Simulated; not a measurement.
# Calculations on C2H5BO2

## 1. Relaxation

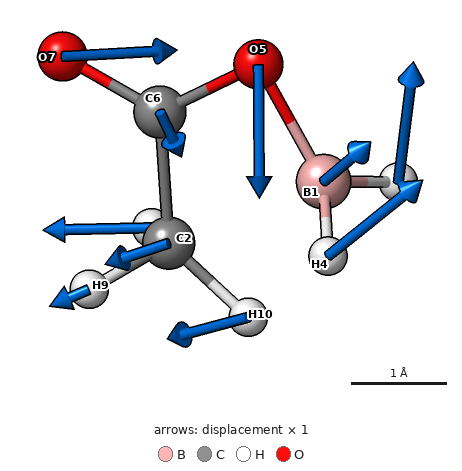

A relaxation of C₂H₅BO₂ (started from a transition state, displaced along its imaginary mode). The starting structure is drawn; blue arrows show the displacements, at their true length. The two geometries are superimposed by the best rigid fit.

The picture is a ball-and-stick view, seen at a tilt.

These are results of an electronic-structure code, RKS PBE0-D4/def2-TZVP, not measurements. (force threshold 0.005 eV/Å; at most 200 steps)

### Describe the change and its energy.

An H atom moves most after the best rigid fit: 1.50 Å. By element the largest moves are H 1.50 Å, O 1.42 Å, B 0.88 Å, C 0.79 Å. Among the contacts that change: B–C 1.995 → 3.620 Å, B–C 1.915 → 2.402 Å, B–O 1.434 → 1.364 Å, C–O 1.321 → 1.377 Å. Among the angles between lasting bonds that change: B–O–C 88.0° → 122.4°, C–C–H 131.9° → 109.7°, C–C–O 116.8° → 126.5°. Among other motions, groups turn about C–O by about 150°, B–O by about 95°, C–C by about 60°. After 47 accepted moves (58 points after the start) the energy has fallen by 154.5 kJ/mol. The largest force component goes from 2.4 to 0.003 eV/Å. The line search rejected the trial steps at points 8, 18, 22, 26, 31, 35, 43, 45 and more of the run, counted from 0.

## 2. Relaxation

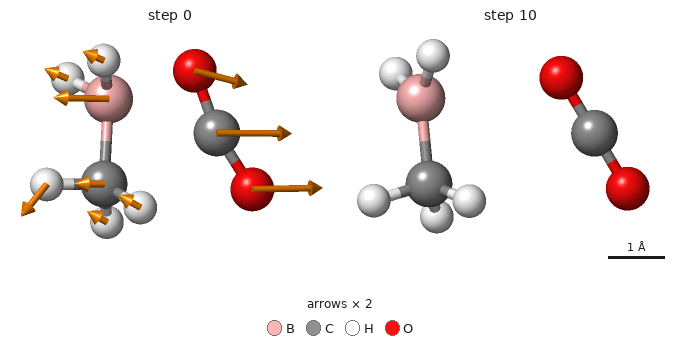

The structure of C2H5BO2 (started from a transition state, displaced along its imaginary mode) before (left) and after (right) a relaxation, at one scale. The orange arrows give the displacements, magnified 2 times.

A ball-and-stick model, seen at a tilt.

Method: RKS PBE0-D4/def2-TZVP. Settings: force threshold 0.005 eV/Å; at most 200 steps.

What changed between the two?

The largest move after the best rigid fit is that of a C atom, 0.71 Å. Largest moves by element: C 0.71 Å, O 0.67 Å, B 0.52 Å, H 0.39 Å. Some distances before and after: B–C 2.111 → 3.317 Å, B–O 1.735 → 2.707 Å, C–O 1.193 → 1.155 Å, C–H 1.114 → 1.092 Å. Among the angles between lasting bonds that change: O–C–O 166.5° → 180.0°, C–B–H 113.3° → 120.7°, C–B–H 113.7° → 120.7°. The energy falls by 81.5 kJ/mol in 10 geometry steps. Largest force component: 4.6 eV/Å at the start, 0.0048 eV/Å at the end. Cost: 43 s on 4 threads of Intel Xeon @ 2.50GHz (shared host).

## 3. Reaction

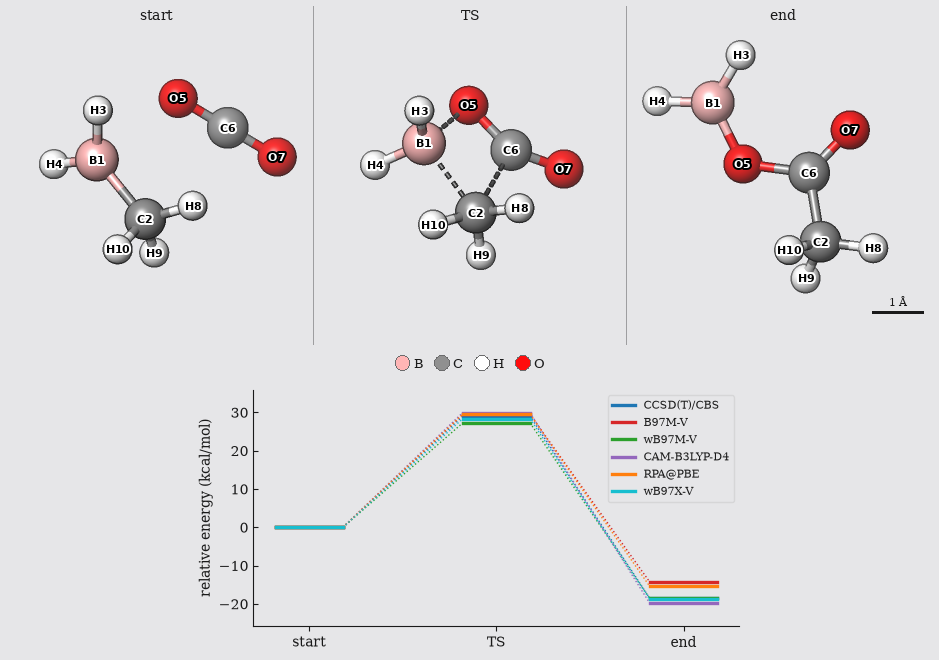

A reaction step of C2H5BO2, with its energy diagram. A ball-and-stick model, seen from a free direction. Dashed sticks mark bonds that form or break.

Stationary points at PBE0-D4/def2-TZVP, single-point energies with CCSD(T)/CBS, B97M-V, wB97M-V, CAM-B3LYP-D4, RPA@PBE, wB97X-V (def2-TZVPP where no basis is named). The energies are electronic, without zero-point or thermal terms, and both ends are the minima reached downhill from the saddle, with any fragments still in contact. CCSD(T)/CBS stands for a frozen-core estimate: MP2 correlation extrapolated from def2-TZVPP and def2-QZVPP, CCSD(T) minus MP2 from the smaller set.

Describe the step and its energetics.

Answer. Counted by bonded pieces, the start holds CH₅B + CO₂ and the end holds C₂H₅BO₂. From the start over the saddle to the end, bonds form: B1–O5 (2.71 → 1.57 → 1.36 Å), C2–C6 (3.31 → 1.93 → 1.49 Å). A bond breaks: B1–C2 (1.55 → 1.77 → 3.62 Å). The saddle has one imaginary mode, 448i cm⁻¹. With CCSD(T)/CBS the barrier is 29.0 kcal/mol from the start and 47.6 kcal/mol from the end, and the end lies 18.5 kcal/mol below the start.

```tsv
level	barrier from the start (kcal/mol)	barrier from the end (kcal/mol)	the end less the start (kcal/mol)
CCSD(T)/CBS	29.0	47.6	−18.5
B97M-V	29.5	43.8	−14.3
wB97M-V	27.3	45.8	−18.6
CAM-B3LYP-D4	30.0	49.8	−19.8
RPA@PBE	29.5	44.9	−15.4
wB97X-V	28.4	47.2	−18.8
```

Against CCSD(T)/CBS, RPA@PBE comes closest on the barrier from the start (+0.5 kcal/mol) and wB97M-V misses most (−1.8 kcal/mol).

Limits of the set-up: the start holds two separate molecules, 2.7 Å apart at their closest, whose relative position is a soft coordinate.
